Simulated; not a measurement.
Geometry relaxation of AlNH5Cl

The run: geometry relaxation of AlNH5Cl. Method and program: RKS PBE-D4/def2-SVP.

The input holds or restrains some coordinates. It belongs to a series of runs on one base structure; here: pulled along the bonds that form and break, towards end B. Figures and captions count atoms from 1; the log counts them from 0 in places.

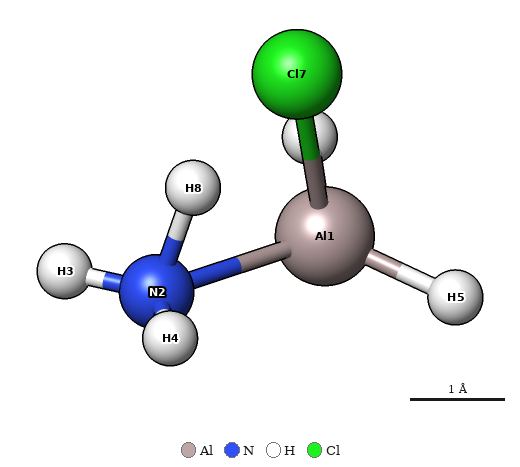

**Figure 1.** The structure as given in the input (ball-and-stick view, seen at a tilt; atoms are numbered from 1 in the order of the input). Sticks mark near contacts. Bond lengths as drawn: Al–Cl 2.53 Å, Al–H 1.56 Å, Al–N 2.27 Å and H–N 1.06 to 1.32 Å.

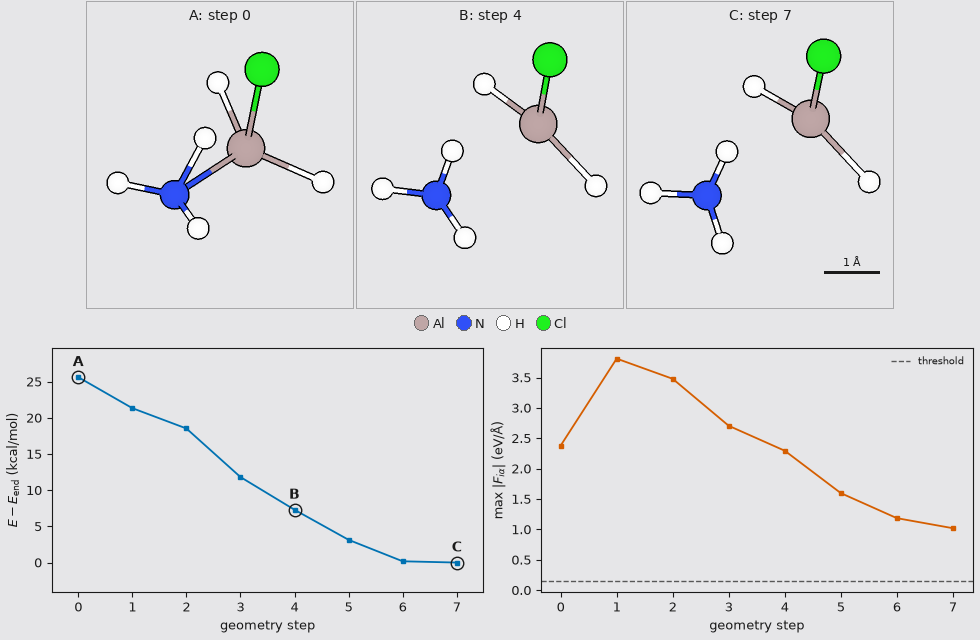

**Figure 2.** Frames of the restrained relaxation (ball-and-stick view, seen at a tilt) above the curves, on which the letters mark them (the first geometry is step 0 here and step 1 in the log).

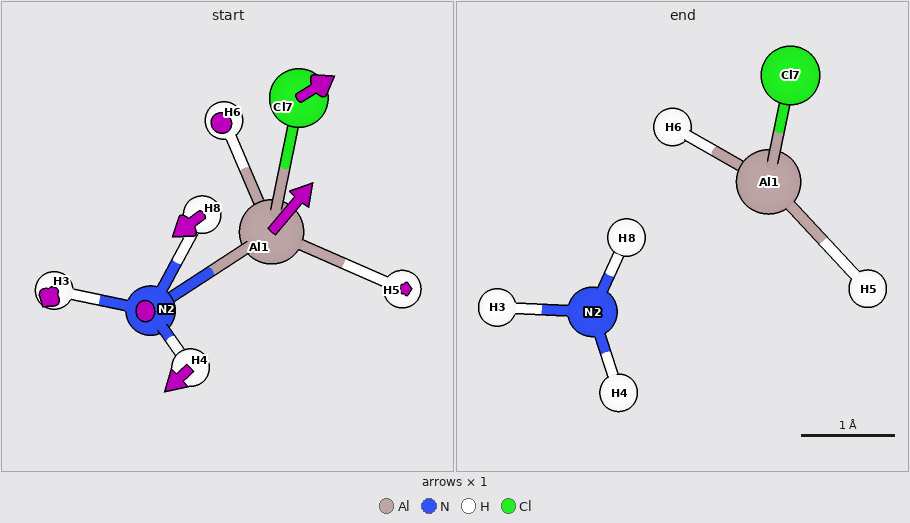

**Figure 3.** Before (left) and after (right) the restrained relaxation, at one scale (ball-and-stick view, seen at a tilt). The pink arrows give the displacements, at true length. Al1 moves most after the best rigid fit: 0.71 Å. By element the largest moves are Al 0.71 Å, Cl 0.54 Å, H 0.47 Å, N 0.30 Å. Among the contacts that change: Al1–N2 2.270 → 3.092 Å, Al1–Cl7 2.530 → 2.208 Å, N2–H8 1.317 → 1.044 Å, N2–H3 1.060 → 1.025 Å. Among the angles that change: H6–Al1–Cl7 92.8° → 116.1°, H4–N2–H8 87.6° → 108.1°, H3–N2–H4 120.0° → 108.7°. Over 7 geometry steps the energy falls by 25.6 kcal/mol. Largest force component: 2.4 eV/Å at the start, 1 eV/Å at the end. (Atoms are counted from 1 in the order of the input.)

The input and output of the run follow.

The input
```yaml
crystal:
  periodic: [false, false, false]
  atoms:
    - { symbol: Al, position_ang: [0.0, 0.0, 0.0] }
    - { symbol: "N", position_ang: [0.0, 0.0, 2.27] }
    - { symbol: H, position_ang: [-0.877, -0.2713, 2.8] }
    - { symbol: H, position_ang: [0.877, 0.2713, 2.8] }
    - { symbol: H, position_ang: [1.351, 0.0, -0.78] }
    - { symbol: H, position_ang: [-1.351, 0.0, -0.78] }
    - { symbol: Cl, position_ang: [-0.3164, 2.38, 0.7978] }
    - { symbol: H, position_ang: [-0.1701, 1.2795, 2.0062] }
basis:
  gaussian: { orbitals: def2-SVP }
hamiltonian:
  xc: pbe
  dispersion: d4
relax:
  f_tol: 0.15
  max_steps: 25
  restrain:
    - { distance: [0, 6], at: 2.23, k: 30.0 }
    - { distance: [7, 1], at: 1.06, k: 30.0 }
    - { distance: [0, 1], at: 3.12, k: 30.0 }
    - { distance: [7, 6], at: 2.57, k: 30.0 }
```

Launch command:
```bash
dft run input.yaml --threads 1 --pin off --max-ram 2048MiB --backend cpu --events-out ev --progress --plain --runs-dir out
```

Log
```
The last accepted step is kept in [file] (removed where the run ends without a failure and the disk answers)
Engine: dft, x86_64-unknown-linux-gnu
Functional definition: PBE
  parameter kappa = 0.804
  parameter beta = 0.06672455060314922
  exchange = pbe_x(kappa = kappa, mu = beta*pi^2/3)
  correlation = pbe_c(beta = beta)
850 factors; their error is unknown
mean field evaluation 1: about -20666.7319 eV, gradient 5.5e1 eV
mean field evaluation 2: about -20640.7290 eV, gradient 1.1e2 eV
mean field evaluation 4: about -20673.3373 eV, gradient 6.1e0 eV
mean field evaluation 8: about -20673.4530 eV, gradient 3.0e-1 eV
mean field evaluation 16: about -20673.4073 eV, gradient 1.2e-4 eV
mean field -20673.40726276 eV, -759.7337039677 hartree, gradient 2.6e-5 eV, S^2 0.000000; 0 other end points of the search recorded, 0 dependent functions left out
the calculation of the forces begins
reference -20673.40730096 eV, -759.7337053713 hartree; 21, 21 occupied and 54, 54 virtual orbitals, 850 factors
relax step   1: F+E_penalty+E_count = -20673.54354880 eV  Δ(F+E_penalty+E_count) = +0.000e0 eV  max|allowed force component| = 2.379e0 eV/Å  E_restraint = 26.12864612 eV  max|allowed force component, restraints' pulls added| = 2.839e1 eV/Å  Δτ_max = 0.0000 Å  (26 SCF iters, accepted)
  distance Al 0 - Cl 6 = 2.5300 Å
  distance H 7 - N 1 = 1.3174 Å
  distance Al 0 - N 1 = 2.2700 Å
  distance H 7 - Cl 6 = 1.6410 Å
these checks for a lower state are left out or cut short: starts, cluster_reference, orbital_swaps, neighbouring_geometries, increment
850 factors; their error is unknown
mean field -20673.59783469 eV, -759.7407073568 hartree, gradient 8.5e-6 eV, S^2 0.000000; 0 other end points of the search recorded, 0 dependent functions left out
the calculation of the forces begins
reference -20673.59787319 eV, -759.7407087717 hartree; 21, 21 occupied and 54, 54 virtual orbitals, 850 factors
relax step   2: F+E_penalty+E_count = -20673.72934055 eV  Δ(F+E_penalty+E_count) = -1.858e-1 eV  max|allowed force component| = 3.811e0 eV/Å  E_restraint = 10.95686172 eV  max|allowed force component, restraints' pulls added| = 1.627e1 eV/Å  Δτ_max = 0.1950 Å  (32 SCF iters, accepted)
  distance Al 0 - Cl 6 = 2.4573 Å
  distance H 7 - N 1 = 1.1556 Å
  distance Al 0 - N 1 = 2.5455 Å
  distance H 7 - Cl 6 = 1.9872 Å
these checks for a lower state are left out or cut short: starts, cluster_reference, orbital_swaps, neighbouring_geometries, increment
850 factors; their error is unknown
mean field evaluation 32: about -20673.7239 eV, gradient 8.6e-4 eV
mean field -20673.72387302 eV, -759.7453391802 hartree, gradient 5.8e-6 eV, S^2 0.000000; 0 other end points of the search recorded, 0 dependent functions left out
the calculation of the forces begins
reference -20673.72391202 eV, -759.7453406135 hartree; 21, 21 occupied and 54, 54 virtual orbitals, 850 factors
relax step   3: F+E_penalty+E_count = -20673.85114063 eV  Δ(F+E_penalty+E_count) = -1.218e-1 eV  max|allowed force component| = 3.478e0 eV/Å  E_restraint = 2.70300947 eV  max|allowed force component, restraints' pulls added| = 7.419e0 eV/Å  Δτ_max = 0.1949 Å  (33 SCF iters, accepted)
  distance Al 0 - Cl 6 = 2.3361 Å
  distance H 7 - N 1 = 1.0142 Å
  distance Al 0 - N 1 = 2.8003 Å
  distance H 7 - Cl 6 = 2.3157 Å
these checks for a lower state are left out or cut short: starts, cluster_reference, orbital_swaps, neighbouring_geometries, increment
850 factors; their error is unknown
mean field -20674.02081604 eV, -759.7562516348 hartree, gradient 1.8e-5 eV, S^2 0.000000; 0 other end points of the search recorded, 0 dependent functions left out
the calculation of the forces begins
reference -20674.02085585 eV, -759.7562530979 hartree; 21, 21 occupied and 54, 54 virtual orbitals, 850 factors
relax step   4: F+E_penalty+E_count = -20674.14218350 eV  Δ(F+E_penalty+E_count) = -2.910e-1 eV  max|allowed force component| = 2.705e0 eV/Å  E_restraint = 0.19047294 eV  max|allowed force component, restraints' pulls added| = 1.672e0 eV/Å  Δτ_max = 0.1948 Å  (27 SCF iters, accepted)
  distance Al 0 - Cl 6 = 2.2263 Å
  distance H 7 - N 1 = 1.0410 Å
  distance Al 0 - N 1 = 3.0220 Å
  distance H 7 - Cl 6 = 2.5180 Å
these checks for a lower state are left out or cut short: starts, cluster_reference, orbital_swaps, neighbouring_geometries, increment
850 factors; their error is unknown
mean field -20674.21651127 eV, -759.7634433020 hartree, gradient 1.7e-5 eV, S^2 0.000000; 0 other end points of the search recorded, 0 dependent functions left out
the calculation of the forces begins
reference -20674.21655140 eV, -759.7634447768 hartree; 21, 21 occupied and 54, 54 virtual orbitals, 850 factors
relax step   5: F+E_penalty+E_count = -20674.33827976 eV  Δ(F+E_penalty+E_count) = -1.961e-1 eV  max|allowed force component| = 2.295e0 eV/Å  E_restraint = 0.07976044 eV  max|allowed force component, restraints' pulls added| = 1.726e0 eV/Å  Δτ_max = 0.2000 Å  (26 SCF iters, accepted)
  distance Al 0 - Cl 6 = 2.2211 Å
  distance H 7 - N 1 = 1.0472 Å
  distance Al 0 - N 1 = 3.0513 Å
  distance H 7 - Cl 6 = 2.5513 Å
these checks for a lower state are left out or cut short: starts, cluster_reference, orbital_swaps, neighbouring_geometries, increment
850 factors; their error is unknown
mean field -20674.40083139 eV, -759.7702169415 hartree, gradient 1.8e-5 eV, S^2 0.000000; 0 other end points of the search recorded, 0 dependent functions left out
the calculation of the forces begins
reference -20674.40087185 eV, -759.7702184283 hartree; 21, 21 occupied and 54, 54 virtual orbitals, 850 factors
relax step   6: F+E_penalty+E_count = -20674.51851412 eV  Δ(F+E_penalty+E_count) = -1.802e-1 eV  max|allowed force component| = 1.598e0 eV/Å  E_restraint = 0.03854035 eV  max|allowed force component, restraints' pulls added| = 1.692e0 eV/Å  Δτ_max = 0.1910 Å  (26 SCF iters, accepted)
  distance Al 0 - Cl 6 = 2.2229 Å
  distance H 7 - N 1 = 1.0716 Å
  distance Al 0 - N 1 = 3.0732 Å
  distance H 7 - Cl 6 = 2.5841 Å
these checks for a lower state are left out or cut short: starts, cluster_reference, orbital_swaps, neighbouring_geometries, increment
850 factors; their error is unknown
mean field -20674.52845149 eV, -759.7749068935 hartree, gradient 2.2e-5 eV, S^2 0.000000; 0 other end points of the search recorded, 0 dependent functions left out
the calculation of the forces begins
reference -20674.52849229 eV, -759.7749083931 hartree; 21, 21 occupied and 54, 54 virtual orbitals, 850 factors
relax step   7: F+E_penalty+E_count = -20674.64704393 eV  Δ(F+E_penalty+E_count) = -1.285e-1 eV  max|allowed force component| = 1.186e0 eV/Å  E_restraint = 0.02793742 eV  max|allowed force component, restraints' pulls added| = 1.663e-1 eV/Å  Δτ_max = 0.1173 Å  (26 SCF iters, accepted)
  distance Al 0 - Cl 6 = 2.2076 Å
  distance H 7 - N 1 = 1.0412 Å
  distance Al 0 - N 1 = 3.0887 Å
  distance H 7 - Cl 6 = 2.5748 Å
these checks for a lower state are left out or cut short: starts, cluster_reference, orbital_swaps, neighbouring_geometries, increment
850 factors; their error is unknown
mean field evaluation 64: about -20674.5804 eV, gradient 9.9e-3 eV
mean field -20674.53645893 eV, -759.7752011614 hartree, gradient 6.2e-6 eV, S^2 0.000000; 0 other end points of the search recorded, 0 dependent functions left out
the calculation of the forces begins
reference -20674.53650009 eV, -759.7752026742 hartree; 21, 21 occupied and 54, 54 virtual orbitals, 850 factors
relax step   8: F+E_penalty+E_count = -20674.65463646 eV  Δ(F+E_penalty+E_count) = -7.593e-3 eV  max|allowed force component| = 1.020e0 eV/Å  E_restraint = 0.02345307 eV  max|allowed force component, restraints' pulls added| = 9.246e-2 eV/Å  Δτ_max = 0.0727 Å  (27 SCF iters, accepted)
  distance Al 0 - Cl 6 = 2.2076 Å
  distance H 7 - N 1 = 1.0435 Å
  distance Al 0 - N 1 = 3.0924 Å
  distance H 7 - Cl 6 = 2.5752 Å
850 factors; their error is unknown
mean field -20674.53645893 eV, -759.7752011614 hartree, gradient 7.3e-6 eV, S^2 0.000000; 1 other end points of the search recorded, 0 dependent functions left out
the calculation of the forces begins
reference -20674.53650009 eV, -759.7752026742 hartree; 21, 21 occupied and 54, 54 virtual orbitals, 850 factors
Total energy: -20674.65467762 eV, -759.7795456183 hartree
Atom 0 at    -0.060259     0.483801    -0.520268 Å, force    -0.061804     0.519711     1.020260 eV/Å
Atom 1 at    -0.032804     0.098553     2.547931 Å, force    -0.064989     0.558526    -0.957511 eV/Å
Atom 2 at    -0.794633    -0.302029     3.105033 Å, force    -0.013532     0.016150     0.031404 eV/Å
Atom 3 at     0.850743    -0.046516     3.047599 Å, force     0.008833     0.000080     0.046233 eV/Å
Atom 4 at     1.411018     0.015704    -0.897015 Å, force     0.017669    -0.006510     0.000112 eV/Å
Atom 5 at    -1.416865    -0.242346    -0.919407 Å, force    -0.009381    -0.010932     0.001852 eV/Å
Atom 6 at    -0.255794     2.526030     0.294822 Å, force     0.052734    -0.533543    -0.356901 eV/Å
Atom 7 at    -0.187906     1.126304     2.455306 Å, force     0.070469    -0.543482     0.214550 eV/Å
Dipole moment:     0.029746    -0.278606     0.486318 e Å
```

Trajectory as extended XYZ (Å, eV, eV/Å), 8 frames, from step=1 to step=8
```
8
Properties=species:S:1:pos:R:3:forces:R:3 step=1 energy=-20673.54355
Al    0.0000    0.0000    0.0000   -0.1906   2.0576   1.9027
N     0.0000    0.0000    2.2700   -0.2299   2.3793  -1.3432
H    -0.8770   -0.2713    2.8000    1.5285   0.1336  -0.1120
H     0.8770    0.2713    2.8000   -1.0668  -1.3430  -0.0375
H     1.3510    0.0000   -0.7800    0.5820  -0.4110   0.1236
H    -1.3510    0.0000   -0.7800   -0.5523  -0.6923   0.0581
Cl   -0.3164    2.3800    0.7978    0.2089   0.0759  -0.6735
H    -0.1701    1.2795    2.0062   -0.2797  -2.2001   0.0819
8
Properties=species:S:1:pos:R:3:forces:R:3 step=2 energy=-20673.72934
Al   -0.0104    0.1062   -0.1397   -0.0778   2.6202   2.1909
N    -0.0034    0.0230    2.4045   -0.2989   3.4114  -3.8107
H    -0.8781   -0.2753    2.8270    0.3599  -0.3141   1.0965
H     0.8854    0.2612    2.8289    0.3619  -1.2631   1.3436
H     1.3667   -0.0041   -0.7861    0.9712  -0.5013  -0.1286
H    -1.3693   -0.0079   -0.7886   -1.1533  -0.8447  -0.3282
Cl   -0.3188    2.4196    0.6293    0.3313  -0.8861  -0.5135
H    -0.1586    1.1369    2.1387   -0.4944  -2.2223   0.1499
8
Properties=species:S:1:pos:R:3:forces:R:3 step=3 energy=-20673.85114
Al   -0.0199    0.2402   -0.2808    0.0140   2.5581   1.9257
N    -0.0059    0.0494    2.5129    0.0129   1.1369  -3.4784
H    -0.8819   -0.2877    2.8609   -0.0383  -0.8100   1.4627
H     0.9075    0.2368    2.8693    0.9608  -1.4304   1.7362
H     1.3892   -0.0149   -0.7916    0.9653  -0.5118  -0.1801
H    -1.3982   -0.0269   -0.7995   -1.2809  -0.9402  -0.4250
Cl   -0.3139    2.4373    0.4568    0.3534  -0.9904  -0.3883
H    -0.1633    1.0252    2.2860   -0.9872   0.9877  -0.6529
8
Properties=species:S:1:pos:R:3:forces:R:3 step=4 energy=-20674.14218
Al   -0.0275    0.3825   -0.4137   -0.0892   1.4034   1.2868
N    -0.0065    0.0443    2.5892    0.2817   2.3196  -2.7052
H    -0.8844   -0.3432    2.9246    0.6329  -0.5982   1.0924
H     0.9524    0.1686    2.9388   -0.5395  -1.3682   0.9979
H     1.4228   -0.0356   -0.7986    0.3717  -0.2668  -0.0789
H    -1.4434   -0.0736   -0.8162   -0.5231  -0.6485  -0.2195
Cl   -0.2983    2.4710    0.3082    0.2766  -0.5230  -0.2218
H    -0.2015    1.0455    2.3816   -0.4112  -0.3183  -0.1518
8
Properties=species:S:1:pos:R:3:forces:R:3 step=5 energy=-20674.33828
Al   -0.0292    0.4054   -0.4588   -0.1562   1.1861   1.3922
N    -0.0329    0.1206    2.5792   -0.1591   2.2949  -2.1294
H    -0.8578   -0.3589    2.9264    0.5743  -0.6251   0.8042
H     0.9451    0.1067    2.8678   -0.2531  -1.1026   0.7840
H     1.4168   -0.0590   -0.8440    0.2847  -0.1575  -0.0535
H    -1.4213   -0.1580   -0.8666   -0.3451  -0.4055  -0.1582
Cl   -0.2642    2.4565    0.3606    0.1915  -0.4390  -0.4610
H    -0.2429    1.1461    2.5494   -0.1369  -0.7514  -0.1784
8
Properties=species:S:1:pos:R:3:forces:R:3 step=6 energy=-20674.51851
Al   -0.0667    0.4932   -0.4481   -0.0033   0.4929   0.8726
N    -0.0507    0.1355    2.6042   -0.2793   1.0127  -1.4491
H    -0.7711   -0.4432    3.0743    0.5881   0.5375  -0.0963
H     0.9257    0.0121    2.9309   -0.7861   0.1535   0.0599
H     1.3808   -0.0401   -0.8442    0.0283   0.0378   0.0689
H    -1.4129   -0.2453   -0.8967    0.0081   0.1301   0.1217
Cl   -0.1681    2.5924    0.2760   -0.0297  -0.7667  -0.3037
H    -0.3235    1.1548    2.4176    0.4740  -1.5977   0.7260
8
Properties=species:S:1:pos:R:3:forces:R:3 step=7 energy=-20674.64704
Al   -0.0621    0.4979   -0.5283   -0.0134   0.4147   1.1857
N    -0.0348    0.0980    2.5342   -0.0883   0.5355  -1.1565
H    -0.7827   -0.3321    3.0828   -0.0547   0.0158   0.1080
H     0.8617   -0.0325    3.0070    0.0783  -0.0107   0.1320
H     1.4256    0.0019   -0.8271   -0.0947   0.0274  -0.0783
H    -1.4373   -0.2349   -0.8651    0.0671   0.0253  -0.0752
Cl   -0.2444    2.5429    0.2830    0.0455  -0.5194  -0.3846
H    -0.2125    1.1184    2.4276    0.0601  -0.4885   0.2688
8
Properties=species:S:1:pos:R:3:forces:R:3 step=8 energy=-20674.65464
Al   -0.0603    0.4838   -0.5203   -0.0618   0.5197   1.0203
N    -0.0328    0.0986    2.5479   -0.0650   0.5585  -0.9575
H    -0.7946   -0.3020    3.1050   -0.0135   0.0162   0.0314
H     0.8507   -0.0465    3.0476    0.0088   0.0001   0.0462
H     1.4110    0.0157   -0.8970    0.0177  -0.0065   0.0001
H    -1.4169   -0.2423   -0.9194   -0.0094  -0.0109   0.0019
Cl   -0.2558    2.5260    0.2948    0.0527  -0.5335  -0.3569
H    -0.1879    1.1263    2.4553    0.0705  -0.5435   0.2145
```

Results in brief

```tsv
quantity	value
outcome	converged under the restraints of the input
total energy	−20674.6547 eV
mean-field energy	−20674.5365 eV
largest force (length of the vector) at the end, held atoms and coordinates included	1.147 eV/Å
hardware	1 thread of AMD EPYC (Zen 3), 24 GiB of memory available, shared host
wall time	13 s
peak memory	0.15 GiB
```
